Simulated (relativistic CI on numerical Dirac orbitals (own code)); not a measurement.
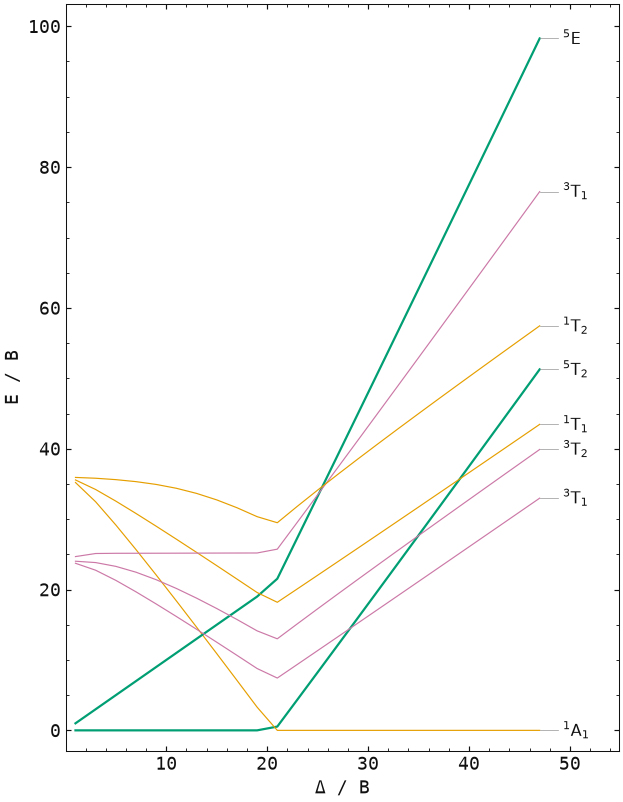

Term energies above the ground term against the cubic field splitting, with B = 880 cm⁻¹, C = 4,390 cm⁻¹. Parametric ligand-field model of a d shell (Racah B and C, crystal field, no spin-orbit coupling), computed by exact diagonalisation. Parity subscripts are left off.

Question: Which d count and geometry does this diagram belong to?

Answer: d⁶ in an octahedral field (d⁴ in a tetrahedral field gives the same diagram). The ground state changes: ⁵T₂ from Δ/B = 1.00, then ¹A₁ from Δ/B = 21.0. This is a change of spin, from S = 2.0 to S = 0.0, between Δ/B = 19.0 and Δ/B = 21.0. At Δ/B = 39.0 the lowest spin-allowed transitions from ¹A₁ go to ¹T₁ at 31,300 cm⁻¹ (319 nm), ¹T₂ at 43,300 cm⁻¹ (231 nm) and ¹T₂ at 64,300 cm⁻¹ (156 nm).
